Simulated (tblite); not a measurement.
Geometry relaxation, with input and output: CH5As

The run: geometry relaxation of CH5As, SMILES C[AsH2]. Method and program: GFN2-xTB geometry optimisation, gas phase (tblite 0.8.0).

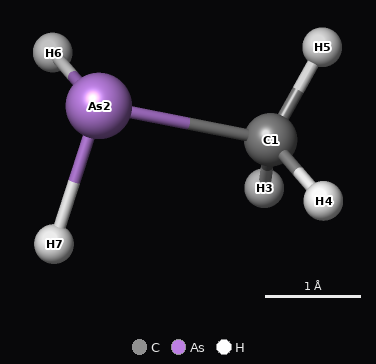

*The input geometry (ball-and-stick view, seen at a tilt; atoms are numbered from 1 in the order of the input).*

**Input file**
```
{"job": {"xc": "GFN2-xTB", "basis": "xTB", "kind": "relax"}, "charge": 0, "multiplicity": 1}
C     -0.380500     0.773900    -0.761500
As    -0.630200    -1.162100    -0.563500
H     -0.575100     1.063100    -1.810400
H      0.649300     1.060800    -0.496800
H     -1.100300     1.306200    -0.086600
H     -1.979600    -1.148200    -1.346900
H      0.216200    -1.463200    -1.841600
```

The first line tells a small driver script what to run in tblite; the rest is the geometry in Å.

Run on 1 CPU thread, shared host.

Launch command:
```bash
OMP_NUM_THREADS=1 python <driver script> task.json out
```

**The program's output**
```
step      E/eV     max force
  0    -191.43782    0.929
  1    -191.47537    0.571
  2    -191.49998    0.397
  3    -191.50584    0.251
  4    -191.51599    0.319
  5    -191.51957    0.259
  6    -191.52392    0.194
  7    -191.52485    0.098
  8    -191.52578    0.122
  9    -191.52655    0.096
 10    -191.52712    0.075
 11    -191.52739    0.049
 12    -191.52760    0.044
 13    -191.52784    0.051
 14    -191.52803    0.050
 15    -191.52811    0.022
 16    -191.52813    0.012
 17    -191.52814    0.011
 18    -191.52816    0.018
 19    -191.52817    0.016
 20    -191.52818    0.007
 21    -191.52818    0.004
 22    -191.52818    0.002
```

**Trajectory as extended XYZ (Å, eV, eV/Å), 12 frames, from step=0 to step=22**
```
7
Properties=species:S:1:pos:R:3:forces:R:3 step=0 energy=-191.43782
C    -0.3805    0.7739   -0.7615   -0.3350   0.5960   0.0610
As   -0.6302   -1.1621   -0.5635   -0.1080  -0.1640  -0.6830
H    -0.5751    1.0631   -1.8104    0.0840   0.0310   0.5640
H     0.6493    1.0608   -0.4968   -0.4270  -0.0470  -0.0290
H    -1.1003    1.3062   -0.0866    0.6650  -0.3120  -0.5680
H    -1.9796   -1.1482   -1.3469    0.6720  -0.1180   0.1830
H     0.2162   -1.4632   -1.8416   -0.5520   0.0130   0.4720
7
Properties=species:S:1:pos:R:3:forces:R:3 step=2 energy=-191.49998
C    -0.3878    0.7881   -0.7615    0.1220  -0.3640  -0.1000
As   -0.6341   -1.1669   -0.5890    0.0310   0.0350   0.0970
H    -0.5728    1.0676   -1.7911   -0.0410   0.2260  -0.1020
H     0.6320    1.0596   -0.4972   -0.0010   0.0440   0.0620
H    -1.0786    1.2986   -0.1048   -0.0950   0.1800   0.1140
H    -1.9502   -1.1539   -1.3409    0.2760  -0.0930  -0.0910
H     0.1914   -1.4627   -1.8230   -0.2910  -0.0280   0.0200
7
Properties=species:S:1:pos:R:3:forces:R:3 step=4 energy=-191.51599
C    -0.3865    0.7738   -0.7662   -0.0670   0.1760   0.0080
As   -0.6326   -1.1673   -0.5875    0.0640  -0.0350   0.3110
H    -0.5745    1.0847   -1.7910    0.0060   0.0890  -0.0180
H     0.6271    1.0618   -0.4930    0.0360  -0.0250   0.0230
H    -1.0746    1.3055   -0.1060    0.0330  -0.0380  -0.0250
H    -1.9221   -1.1627   -1.3466    0.0150  -0.0820  -0.1520
H     0.1630   -1.4654   -1.8171   -0.0880  -0.0850  -0.1470
7
Properties=species:S:1:pos:R:3:forces:R:3 step=6 energy=-191.52392
C    -0.3878    0.7752   -0.7694   -0.0120   0.1910   0.0310
As   -0.6279   -1.1688   -0.5693    0.0090   0.0480  -0.0040
H    -0.5751    1.1012   -1.7918    0.0250  -0.0110   0.0320
H     0.6256    1.0615   -0.4890    0.0230  -0.0270  -0.0120
H    -1.0712    1.3085   -0.1073   -0.0100  -0.0330   0.0060
H    -1.9024   -1.1742   -1.3591   -0.0270  -0.0810  -0.0240
H     0.1386   -1.4728   -1.8215   -0.0090  -0.0870  -0.0290
7
Properties=species:S:1:pos:R:3:forces:R:3 step=8 energy=-191.52578
C    -0.3880    0.7837   -0.7687    0.0220  -0.0220   0.0080
As   -0.6264   -1.1658   -0.5659   -0.0120   0.0710  -0.0980
H    -0.5739    1.1044   -1.7910    0.0130   0.0200  -0.0050
H     0.6271    1.0603   -0.4887    0.0320   0.0160   0.0010
H    -1.0722    1.3083   -0.1060   -0.0450   0.0370   0.0500
H    -1.9001   -1.1811   -1.3630   -0.0070  -0.0630   0.0210
H     0.1334   -1.4792   -1.8241   -0.0040  -0.0600   0.0230
7
Properties=species:S:1:pos:R:3:forces:R:3 step=10 energy=-191.52712
C    -0.3874    0.7906   -0.7674    0.0080  -0.0740  -0.0110
As   -0.6259   -1.1591   -0.5690   -0.0110   0.0030  -0.0390
H    -0.5720    1.1085   -1.7903    0.0050   0.0520  -0.0050
H     0.6304    1.0605   -0.4883   -0.0050   0.0360   0.0110
H    -1.0753    1.3101   -0.1023    0.0080   0.0340   0.0140
H    -1.8991   -1.1912   -1.3650   -0.0200  -0.0260   0.0170
H     0.1291   -1.4888   -1.8251    0.0160  -0.0250   0.0120
7
Properties=species:S:1:pos:R:3:forces:R:3 step=12 energy=-191.52760
C    -0.3871    0.7901   -0.7674   -0.0080   0.0140  -0.0100
As   -0.6264   -1.1571   -0.5720   -0.0030  -0.0380   0.0210
H    -0.5709    1.1130   -1.7899    0.0050   0.0390   0.0110
H     0.6308    1.0624   -0.4875   -0.0260   0.0140   0.0060
H    -1.0751    1.3121   -0.1009    0.0390  -0.0060  -0.0200
H    -1.8996   -1.1964   -1.3648   -0.0320  -0.0100   0.0010
H     0.1282   -1.4937   -1.8248    0.0240  -0.0130  -0.0100
7
Properties=species:S:1:pos:R:3:forces:R:3 step=14 energy=-191.52803
C    -0.3871    0.7898   -0.7685   -0.0060   0.0490  -0.0060
As   -0.6272   -1.1580   -0.5737    0.0020  -0.0250   0.0230
H    -0.5695    1.1206   -1.7888    0.0010   0.0130   0.0040
H     0.6293    1.0654   -0.4863   -0.0100  -0.0130   0.0010
H    -1.0723    1.3139   -0.1007    0.0160  -0.0250  -0.0160
H    -1.9028   -1.2021   -1.3643   -0.0130   0.0010  -0.0010
H     0.1294   -1.4993   -1.8250    0.0110  -0.0010  -0.0050
7
Properties=species:S:1:pos:R:3:forces:R:3 step=16 energy=-191.52813
C    -0.3871    0.7911   -0.7691    0.0010   0.0020  -0.0060
As   -0.6273   -1.1588   -0.5733    0.0000   0.0030  -0.0020
H    -0.5692    1.1229   -1.7887   -0.0020   0.0100  -0.0060
H     0.6288    1.0656   -0.4860    0.0040  -0.0110   0.0010
H    -1.0715    1.3136   -0.1010   -0.0060  -0.0090   0.0010
H    -1.9041   -1.2033   -1.3641    0.0020   0.0020   0.0050
H     0.1302   -1.5006   -1.8252    0.0010   0.0030   0.0060
7
Properties=species:S:1:pos:R:3:forces:R:3 step=18 energy=-191.52816
C    -0.3871    0.7917   -0.7697    0.0010  -0.0180  -0.0040
As   -0.6272   -1.1588   -0.5732    0.0000   0.0120  -0.0060
H    -0.5693    1.1241   -1.7892    0.0010   0.0080  -0.0020
H     0.6291    1.0646   -0.4859    0.0020  -0.0040  -0.0010
H    -1.0718    1.3126   -0.1010   -0.0060   0.0000   0.0030
H    -1.9042   -1.2033   -1.3637    0.0020   0.0010   0.0050
H     0.1305   -1.5005   -1.8248    0.0000   0.0010   0.0050
7
Properties=species:S:1:pos:R:3:forces:R:3 step=20 energy=-191.52818
C    -0.3872    0.7916   -0.7705   -0.0010  -0.0070   0.0010
As   -0.6273   -1.1583   -0.5734    0.0010   0.0060   0.0010
H    -0.5693    1.1261   -1.7896    0.0030   0.0010   0.0040
H     0.6292    1.0636   -0.4858   -0.0030   0.0000  -0.0030
H    -1.0721    1.3117   -0.1010    0.0000   0.0000  -0.0010
H    -1.9044   -1.2035   -1.3630    0.0000   0.0000   0.0000
H     0.1308   -1.5007   -1.8241    0.0010  -0.0010  -0.0010
7
Properties=species:S:1:pos:R:3:forces:R:3 step=22 energy=-191.52818
C    -0.3872    0.7914   -0.7706   -0.0010   0.0010   0.0010
As   -0.6272   -1.1581   -0.5734    0.0000   0.0000   0.0010
H    -0.5691    1.1264   -1.7894    0.0010   0.0000   0.0010
H     0.6291    1.0635   -0.4859   -0.0010  -0.0010  -0.0020
H    -1.0721    1.3116   -0.1011    0.0000   0.0000   0.0000
H    -1.9044   -1.2036   -1.3629    0.0000   0.0000   0.0000
H     0.1309   -1.5007   -1.8241    0.0000   0.0000  -0.0010
```

**Summary**

- outcome: converged
- total energy: −191.5282 eV
- peak memory: 0.18 GiB

Cost: the GFN2-xTB geometry optimisation behind this (7 atoms in its input) took 0.1 s (wall time) on one thread of Intel Xeon Platinum 8259CL. The machine was shared with other jobs.
